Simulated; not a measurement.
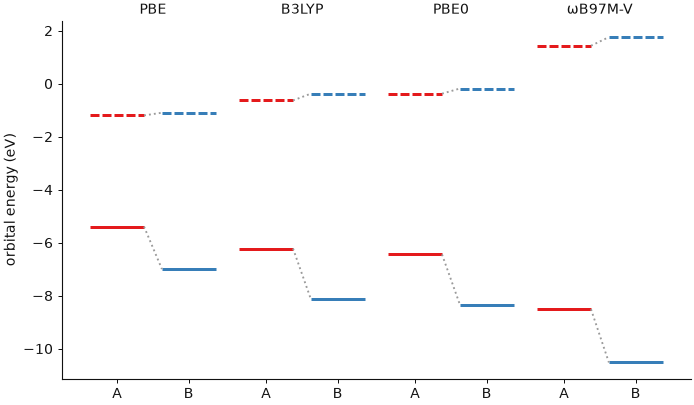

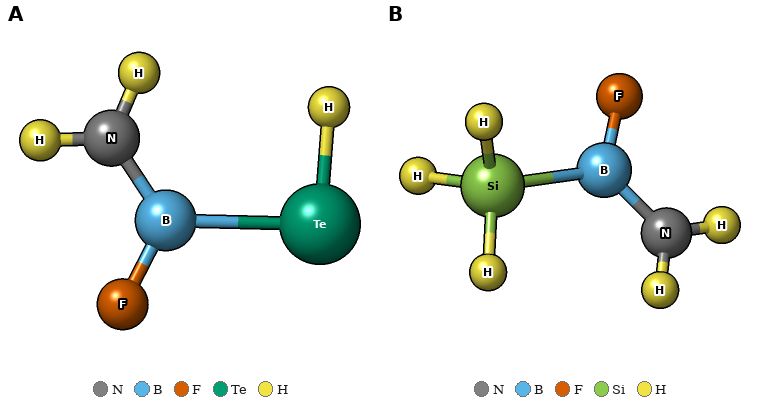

One change: A, BNH₃TeF (SMILES NB(F)[TeH]), becomes B, BSiNH₅F (SMILES NB(F)[SiH3]). TeH on B is replaced by SiH₃. HOMO (solid) and LUMO (dashed) computed in def2-TZVPP at PBE0-D4/def2-TZVP geometries, both minima by their frequencies, gas phase. Empty levels above zero depend strongly on the basis.

Question: What does the change do to HOMO and LUMO?

Answer: PBE: the HOMO falls by 1.60 eV, the LUMO rises by 0.10 eV, and the separation goes from 4.20 to 5.90 eV. B3LYP: the HOMO falls by 1.91 eV, the LUMO rises by 0.26 eV, and the separation goes from 5.59 to 7.76 eV. PBE0: the HOMO falls by 1.90 eV, the LUMO rises by 0.19 eV, and the separation goes from 6.07 to 8.16 eV. ωB97M-V: the HOMO falls by 2.01 eV, the LUMO rises by 0.33 eV, and the separation goes from 9.94 to 12.28 eV.

Question: Do the functionals agree on the effect?

Answer: They agree on the direction for both levels; the HOMO shift lies between −2.01 and −1.60 eV and the LUMO shift between 0.10 and 0.33 eV, while the separations themselves differ by up to 6.4 eV between functionals.

Known limits of this run: core potentials past krypton; spin-orbit coupling is left out, and with Te it can shift these values.
